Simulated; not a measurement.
```xyz
6
charge 1, multiplicity 1
Cl   -1.3996   -1.8488    0.5547
C    -0.2827   -0.8135    0.1061
Ga    0.2283    1.0964   -0.0142
H    -2.5372   -1.3150    1.1058
H    -0.1881    1.6537   -1.3913
H     1.0176    1.4988    1.2489
```

What structure does this define?

Formula CH₃ClGa⁺. Coordination: 1 Cl bent; 1 C bent; 1 Ga trigonal planar.

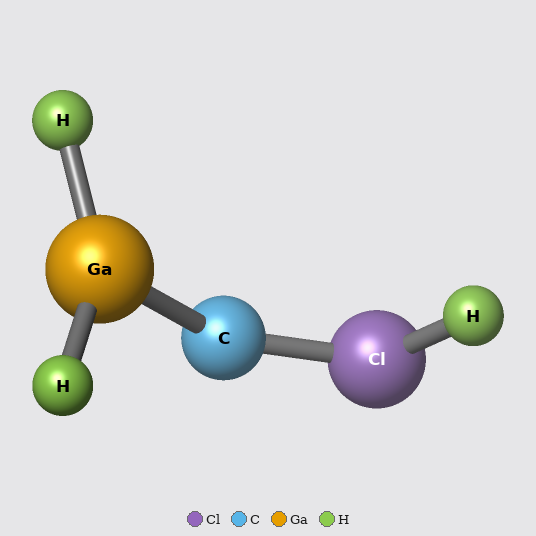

The picture comes from a calculation with the program.

The r2SCAN-D4/def2-TZVPP run behind this (6 atoms in its input) took 4 s of wall time on 2 threads of Arm Neoverse V1. The host was shared with other jobs. The program was a development build.
